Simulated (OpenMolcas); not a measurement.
**Multiconfigurational calculation, with input and output: Pa⁴⁺ complex**

System: Pa⁴⁺ with 8 ligands (F; cube, 2.32 Å), neutralised by 8 outer point charges of +0.5 e, whose field is part of the energies.
Method: state-averaged CASSCF, active space 1 electron in the shell 5f, basis ANO-RCC-VDZP on the metal and ANO-RCC-VDZP on the ligands, DKH2 scalar Hamiltonian, spin-orbit coupling by RASSI with atomic mean-field integrals (OpenMolcas).

Key numbers:

| quantity | value |
| --- | --- |
| outcome | converged |
| energy of the lowest spin-free term | −27976.06852 hartree |
| energy of the lowest spin-orbit level | −27976.08339 hartree |
| largest spread among components of a term | 0.0 cm⁻¹ |
| hardware | 1 thread of Arm Neoverse V2, 24 GiB of memory available, shared host |
| wall time | 24 s |
| peak memory | 1.3 GiB |

Notes:

To bear in mind: covalent bonds, ligand orbitals missing from the active space; distances are set from ionic radii, not optimised.

The input:
```
&GATEWAY
Coord
9

Pa 0.0 0.0 0.0
F 1.339453 1.339453 1.339453
F 1.339453 1.339453 -1.339453
F 1.339453 -1.339453 1.339453
F 1.339453 -1.339453 -1.339453
F -1.339453 1.339453 1.339453
F -1.339453 1.339453 -1.339453
F -1.339453 -1.339453 1.339453
F -1.339453 -1.339453 -1.339453
Basis=Pa.ANO-RCC-VDZP,F.ANO-RCC-VDZP
Group=XYZ
NoMove
AngMom=0.0 0.0 0.0
AMFI
RICD
XField
4 Angstrom 0
2.725094 2.725094 2.725094 0.500000
2.725094 2.725094 -2.725094 0.500000
2.725094 -2.725094 2.725094 0.500000
2.725094 -2.725094 -2.725094 0.500000
&SEWARD
&RASSCF
FileOrb=start.orb
Symmetry=2
Spin=2
nActEl=1 0 0
Inactive=41 42
Ras2=0 7
CIRoot=7 7 1
SDav=7
CIMx=300
Iter=150 100
PrWF=0.3
OrbListing=Nothing
MaxOrb=0
LevShft=1.0
>>> COPY $Project.JobIph JOB001
&RASSI
NrOfJobIphs=1 7
1 2 3 4 5 6 7
IphNames
JOB001
EJob
SpinOrbit
DIPRint=1.0
SOCoupling=1000.0
Subsets=2
Property=9
'ANGMOM' 1 'ANGMOM' 2 'ANGMOM' 3 'MLTPL  1' 1 'MLTPL  1' 2 'MLTPL  1' 3
'AMFI' 1 'AMFI' 2 'AMFI' 3
SOProperty=3
'ANGMOM' 1 'ANGMOM' 2 'ANGMOM' 3
```

The file start.orb holds starting orbitals from an earlier step. A driver script formed the levels outside the program, from RASSI's spin-orbit matrix and the active-space energies, averaged over the components of each term or state.

Launched with:
```bash
OMP_NUM_THREADS=1 MOLCAS_MEM=2457 MOLCAS_PROJECT=a pymolcas a.inp > a.log  # once for each step of the input, in one work folder
```

Log (extracts):
```
--- SEWARD ---
Basis set label: PA.ANO-RCC...8S7P5D3F1G.

      Electronic valence basis set:
      ------------------
      Associated Effective Charge  91.000000 au
      Associated Actual Charge     91.000000 au
      Nuclear Model: Point charge

      Shell  nPrim  nBasis  Cartesian Spherical Contaminant
         s      27       8        X
         p      24       7        X
         d      18       5                 X
         f      14       3                 X
         g       6       1                 X
                  Relativistic Douglas-Kroll-Hess integrals:
                    - DKH order of Hamiltonian: 2
                    - DKH order of Properties : 0
                  Atomic mean-field integrals
--- RASSCF ---
Wave function specifications:
      -----------------------------

      Number of closed shell electrons         166
      Number of electrons in active shells       1
      Max number of holes in RAS1 space          0
      Max nr of electrons in RAS3 space          0
      Number of inactive orbitals               83
      Number of active orbitals                  7
      Number of secondary orbitals             106
      Spin quantum number                      0.5
      State symmetry                             2
Orbital specifications:
      -----------------------

      Symmetry species                           1   2
                                                ag  au
      Frozen orbitals                            0   0
      Inactive orbitals                         41  42
      Active orbitals                            0   7
      RAS1 orbitals                              0   0
      RAS2 orbitals                              0   7
      RAS3 orbitals                              0   0
      Secondary orbitals                        57  49
      Deleted orbitals                           0   0
      Number of basis functions                 98  98
      Number of CSFs                             7
      Number of root(s) required                 7
      Iter CI   SX   CI       RASSCF       Energy    max ROT     max BLB   max BLB  Level Ln srch  Step   QN
          iter iter root      energy       change     param      element    value   shift minimum  type update
 Nr of preliminary CI iterations:   1
      Total energies have been shifted. Add               -27000.00 au
        1   1   10    0  -974.84374065    0.00E+00  -7.34E-02   36  83 2 -3.15E-01*  0.64   0.00    SX    NO
        2   1   10    0  -975.93654312   -1.09E+00* -2.99E-02   36  51 1 -6.57E-02*  0.70   0.00    SX    NO
        3   1   10    0  -976.03933890   -1.03E-01* -6.80E-03   29  72 2  4.23E-02*  0.76   0.00    SX    NO
        4   1    9    0  -976.05701040   -1.77E-02*  3.55E-03   36  51 1 -1.26E-02*  0.78   0.00    SX    NO
        5   1    9    0  -976.06178379   -4.77E-03*  3.92E-03   36  51 1 -5.94E-03*  0.79   2.18    LS   YES
        6   1    9    0  -976.06377876   -1.99E-03* -2.46E-03   22  59 2 -5.70E-03*  0.80   1.07    QN   YES
        7   1    8    0  -976.06405362   -2.75E-04* -1.56E-03   22  59 2 -2.29E-03*  0.79   1.64    LS   YES
        8   1    8    0  -976.06410298   -4.94E-05*  4.52E-04   23  63 1 -2.33E-03*  0.79   1.01    QN   YES
        9   1    7    0  -976.06415145   -4.85E-05* -4.01E-04   22  62 2 -8.91E-04*  0.79   1.40    QN   YES
       10   1    7    0  -976.06416259   -1.11E-05* -2.01E-04   39  90 2  4.05E-04*  0.79   1.28    QN   YES
       11   1    6    0  -976.06416427   -1.68E-06* -4.73E-05   24  63 2  1.49E-04*  0.79   1.28    QN   YES
       12   1    6    0  -976.06416446   -1.93E-07* -2.06E-05   22  62 2  5.22E-05   0.79   1.20    QN   YES
       13   1    5    0  -976.06416448   -1.93E-08* -8.93E-06   22  62 2  1.26E-05   0.79   1.23    QN   YES
       14   1    4    0  -976.06416448   -2.95E-09  -1.86E-06   39  90 2 -4.94E-06   0.79   1.37    QN   YES
      Convergence after 14 iterations
       15   1    4    0  -976.06416448   -7.97E-10  -1.86E-06   21  61 2 -2.88E-06   0.79   1.37    QN   YES
      Natural orbitals and occupation numbers for root  1
      sym 2:   0.000000   0.000000   0.000000   0.000000   1.000000   0.000000   0.000000
      Natural orbitals and occupation numbers for root  2
      sym 2:   0.000000  -0.000000   1.000000   0.000000   0.000000  -0.000000  -0.000000
      Natural orbitals and occupation numbers for root  3
      sym 2:  -0.000000  -0.000000  -0.000000  -0.000000  -0.000000   1.000000  -0.000000
::    RASSCF root number  1 Total energy: -27976.06851950
::    RASSCF root number  2 Total energy: -27976.06851950
::    RASSCF root number  3 Total energy: -27976.06851950
::    RASSCF root number  4 Total energy: -27976.06739644
::    RASSCF root number  5 Total energy: -27976.06739644
::    RASSCF root number  6 Total energy: -27976.06739644
::    RASSCF root number  7 Total energy: -27976.04140356
--- RASSI ---
SPIN-FREE ENERGIES:
  (Shifted by EMIN (a.u.) =     -27976.0685194983)

 SF State       Relative EMIN(au)   Rel lowest level(eV)    D:o, cm**(-1)

     1             0.0000000000        0.0000000000              0.0000
     2             0.0000000000        0.0000000000              0.0000
     3             0.0000000000        0.0000000000              0.0000
     4             0.0011230547        0.0305598739            246.4820
     5             0.0011230547        0.0305598739            246.4820
     6             0.0011230547        0.0305598739            246.4820
     7             0.0271159417        0.7378623640           5951.2613
     Dipole printing threshold changed to   1.00000000E+00
Eigenvalues of complex Hamiltonian:
   -----------------------------------
  (Shifted by EMIN (a.u.) =     -27976.0685194983)

 SO State       Relative EMIN(au)   Rel lowest level(eV)    D:o, cm**(-1)

     1            -0.0148748298        0.0000000001              0.0000
     2            -0.0148748298        0.0000000001              0.0000
     3            -0.0148748298        0.0000000000              0.0000
     4            -0.0148748298        0.0000000000              0.0000
     5            -0.0093904360        0.1492379594           1203.6853
     6            -0.0093904360        0.1492379594           1203.6853
     7             0.0122579830        0.7383214511           5954.9641
     8             0.0122579830        0.7383214511           5954.9641
     9             0.0124186724        0.7426940317           5990.2313
    10             0.0124186724        0.7426940319           5990.2313
    11             0.0124186724        0.7426940319           5990.2313
    12             0.0124186724        0.7426940317           5990.2313
    13             0.0325298735        1.2899476935          10404.1298
    14             0.0325298735        1.2899476935          10404.1298
Weights of the five most important spin-orbit-free states for each spin-orbit state.

 SO State  Total energy (au)           Spin-free states, spin, and weights
 -------------------------------------------------------------------------------------------------------
    1        -0.014875       6 0.5  0.3056    5 0.5  0.2383    3 0.5  0.1522    2 0.5  0.1438    1 0.5  0.0862
    2        -0.014875       6 0.5  0.2883    5 0.5  0.2513    3 0.5  0.1523    2 0.5  0.1409    1 0.5  0.0890
    3        -0.014875       4 0.5  0.3346    1 0.5  0.1701    5 0.5  0.1629    6 0.5  0.1203    2 0.5  0.1169
    4        -0.014875       4 0.5  0.3370    5 0.5  0.1712    1 0.5  0.1642    3 0.5  0.1100    6 0.5  0.1096
    5        -0.009390       3 0.5  0.2903    2 0.5  0.2903    1 0.5  0.2903    7 0.5  0.1291    6 0.5  0.0000
    6        -0.009390       3 0.5  0.2903    2 0.5  0.2903    1 0.5  0.2903    7 0.5  0.1291    6 0.5  0.0000
    7         0.012258       4 0.5  0.3333    6 0.5  0.3333    5 0.5  0.3333    1 0.5  0.0000    3 0.5  0.0000
    8         0.012258       4 0.5  0.3333    6 0.5  0.3333    5 0.5  0.3333    1 0.5  0.0000    3 0.5  0.0000
    9         0.012419       1 0.5  0.3066    6 0.5  0.2090    2 0.5  0.2036    5 0.5  0.1588    3 0.5  0.1077
   10         0.012419       3 0.5  0.3042    4 0.5  0.2403    2 0.5  0.2079    1 0.5  0.1058    5 0.5  0.0961
   11         0.012419       3 0.5  0.3126    4 0.5  0.2353    2 0.5  0.1917    1 0.5  0.1135    5 0.5  0.1090
   12         0.012419       1 0.5  0.2979    2 0.5  0.2207    6 0.5  0.2169    5 0.5  0.1457    3 0.5  0.0993
```

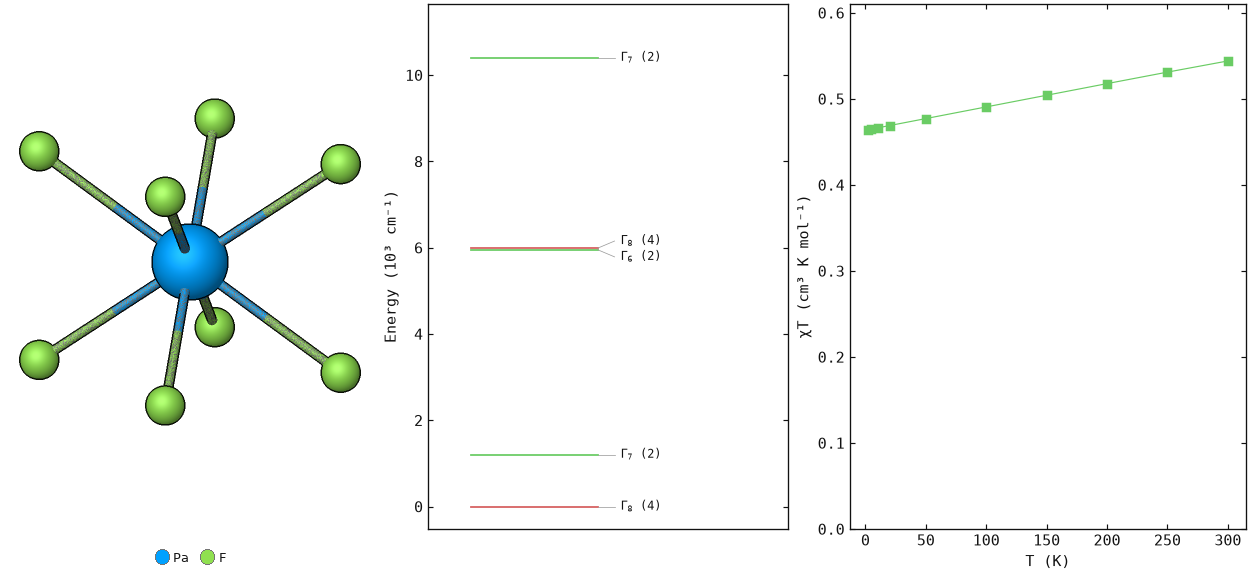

**Figure 1.** Pa⁴⁺ (5f) with 8 ligands, F⁻, at 2.32 Å (arrangement: cube, Oh), neutralised by outer point charges of +0.5 e, and its levels and susceptibility. Labels give the representation in O, Td, D4 or D3 as the site allows (double group for half-integer spin) where it could be assigned and, in brackets, the degeneracy; spin-free states, where drawn, share the zero of the spin-orbit levels. Powder susceptibility by Van Vleck's formula. The ground level is Γ₈, 4-fold degenerate, 100 % from states of spin multiplicity 2, effective J = 2.51, with |mJ| = 1/2 the largest share (50 %). The next level lies at 1,200 cm⁻¹ (Γ₇). The lowest J multiplet spreads over 1,200 cm⁻¹. χT is 0.464 cm³ K mol⁻¹ at 2 K and 0.544 at 300 K, an effective moment of 2.09 μB. The active orbitals hold 96 to 99 % metal character (Löwdin), and the Mulliken charge of the metal is +2.81.
